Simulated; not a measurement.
# AlHClO (SMILES [O][AlH][Cl]): the energy, rung by rung

AlHClO has 4 atoms, charge 0, and is taken as a doublet. SMILES: `[O][AlH][Cl]`. Geometry: relaxed at PBE0-D4/def2-TZVP.

```xyz
4

O     0.2906   -1.0359    1.3506
Al    0.1184    0.0490    0.0156
Cl   -1.5732   -0.2106   -1.1688
H     1.2197    1.1373   -0.2178
```

Each level gives the energy change with the Al2–Cl3 bond stretched from 2.081 to 2.602 Å (eV). The values are calculated.

```json
{"level": "USVWN5/STO-3G", "kind": "LDA", "program": "unnamed code", "value (eV)": "1.52", "CPU time (all runs)": "3.9 s"}
{"level": "U-revPBE/STO-3G", "kind": "GGA", "program": "unnamed code", "value (eV)": "1.33", "CPU time (all runs)": "6.7 s"}
{"level": "UPBE/STO-3G", "kind": "GGA", "program": "unnamed code", "value (eV)": "1.38", "CPU time (all runs)": "6.7 s"}
{"level": "UPBE0/STO-3G", "kind": "global hybrid", "program": "unnamed code", "value (eV)": "1.59", "CPU time (all runs)": "5.7 s"}
{"level": "U-wB97M-V/STO-3G", "kind": "range-separated hybrid", "program": "unnamed code", "value (eV)": "1.66", "CPU time (all runs)": "80 s"}
{"level": "U-wB97X/STO-3G", "kind": "range-separated hybrid", "program": "unnamed code", "value (eV)": "1.68", "CPU time (all runs)": "32 s"}
{"level": "UB2PLYP/STO-3G", "kind": "double hybrid", "program": "unnamed code", "value (eV)": "1.61", "CPU time (all runs)": "6.4 s"}
{"level": "RPA@PBE/STO-3G", "kind": "RPA", "program": "unnamed code", "value (eV)": "1.46", "CPU time (all runs)": "8.9 s"}
{"level": "UMP2/STO-3G", "kind": "perturbation theory", "program": "unnamed code", "value (eV)": "1.75", "CPU time (all runs)": "0.67 s"}
{"level": "UCCSDT(Q)/STO-3G", "kind": "coupled cluster or CI", "program": "unnamed code", "value (eV)": "1.64", "CPU time (all runs)": "4 s"}
```

The first shape isn't each level's own minimum. The values span 1.33 to 1.75 eV. All rows use very small basis sets, so even the best lies far from the true value. CPU times are rough (shared hosts): they show what a rung costs within a factor of a few.

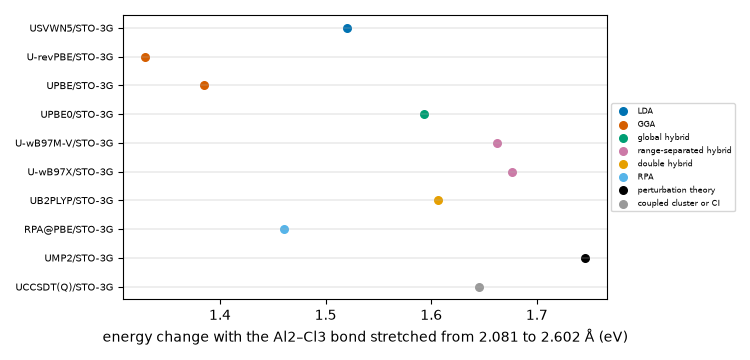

The values of the table, level by level.

Hardware used for the timed runs behind this: one thread of Arm Neoverse V1. The machines were shared, and the program was a development build.
